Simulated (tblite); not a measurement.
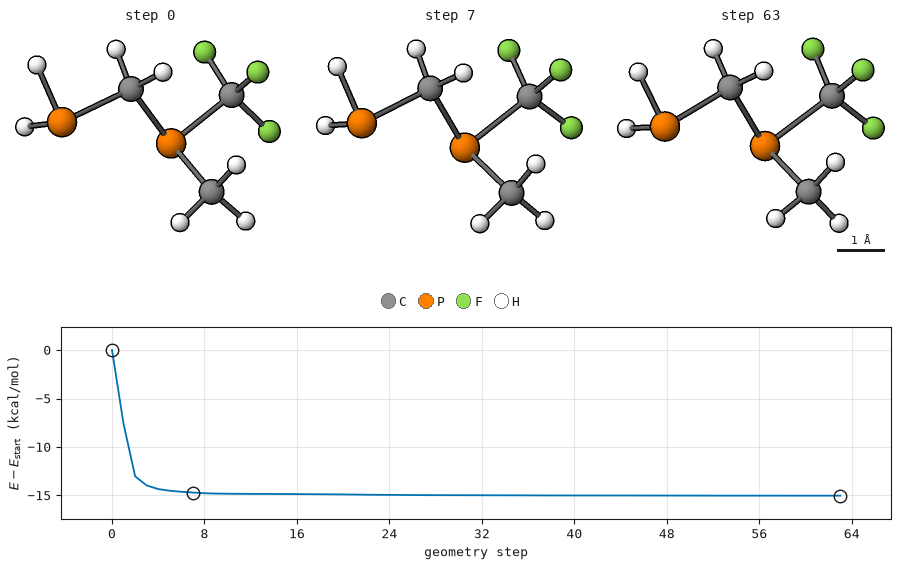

Frames of a relaxation of C3H7F3P2, marked on the history of the run. The picture is a ball-and-stick view, seen at a tilt.

Computed with tblite 0.8.0, GFN2-xTB geometry optimisation, gas phase. 

What happens along the run?

Answer. The atom that moves furthest after the best rigid fit is an F atom (0.19 Å). Largest moves by element: F 0.19 Å, H 0.16 Å, P 0.14 Å, C 0.07 Å. Near-neighbour distances that change, for instance: C–P 1.762 → 1.893 Å, H–P 1.426 → 1.394 Å, C–F 1.327 → 1.346 Å, C–H 1.105 → 1.090 Å. Among the angles between lasting bonds that change: P–C–P 114.1° → 106.6°, P–C–F 107.1° → 114.0°, F–C–F 113.3° → 106.5°. The energy falls by 15.0 kcal/mol in 63 geometry steps. From step 0 to 7: a P atom moves most (0.17 Å), energy −14.7 kcal/mol. From step 7 to 63: an H atom moves most (0.16 Å), energy −0.32 kcal/mol.

```json
{"step": "0", "E − E(0), kcal/mol": "0.00"}
{"step": "1", "E − E(0), kcal/mol": "-7.63"}
{"step": "2", "E − E(0), kcal/mol": "-13.03"}
{"step": "3", "E − E(0), kcal/mol": "-13.97"}
{"step": "4", "E − E(0), kcal/mol": "-14.35"}
{"step": "5", "E − E(0), kcal/mol": "-14.52"}
{"step": "6", "E − E(0), kcal/mol": "-14.63"}
{"step": "7", "E − E(0), kcal/mol": "-14.70"}
{"step": "8", "E − E(0), kcal/mol": "-14.77"}
{"step": "9", "E − E(0), kcal/mol": "-14.81"}
{"step": "10", "E − E(0), kcal/mol": "-14.82"}
{"step": "13", "E − E(0), kcal/mol": "-14.85"}
{"step": "16", "E − E(0), kcal/mol": "-14.86"}
{"step": "18", "E − E(0), kcal/mol": "-14.88"}
{"step": "21", "E − E(0), kcal/mol": "-14.91"}
{"step": "24", "E − E(0), kcal/mol": "-14.94"}
{"step": "27", "E − E(0), kcal/mol": "-14.97"}
{"step": "30", "E − E(0), kcal/mol": "-14.98"}
{"step": "32", "E − E(0), kcal/mol": "-14.98"}
{"step": "35", "E − E(0), kcal/mol": "-14.99"}
{"step": "38", "E − E(0), kcal/mol": "-15.00"}
{"step": "41", "E − E(0), kcal/mol": "-15.00"}
{"step": "43", "E − E(0), kcal/mol": "-15.01"}
{"step": "46", "E − E(0), kcal/mol": "-15.01"}
{"step": "49", "E − E(0), kcal/mol": "-15.01"}
{"step": "52", "E − E(0), kcal/mol": "-15.02"}
{"step": "55", "E − E(0), kcal/mol": "-15.02"}
{"step": "57", "E − E(0), kcal/mol": "-15.02"}
{"step": "60", "E − E(0), kcal/mol": "-15.02"}
{"step": "63", "E − E(0), kcal/mol": "-15.03"}
```

The GFN2-xTB geometry optimisation behind this (15 atoms in its input) took 0.34 s of wall time on one thread of Arm Neoverse V2, with a peak memory of 0.18 GiB. The host was shared with other jobs, which can slow a run.
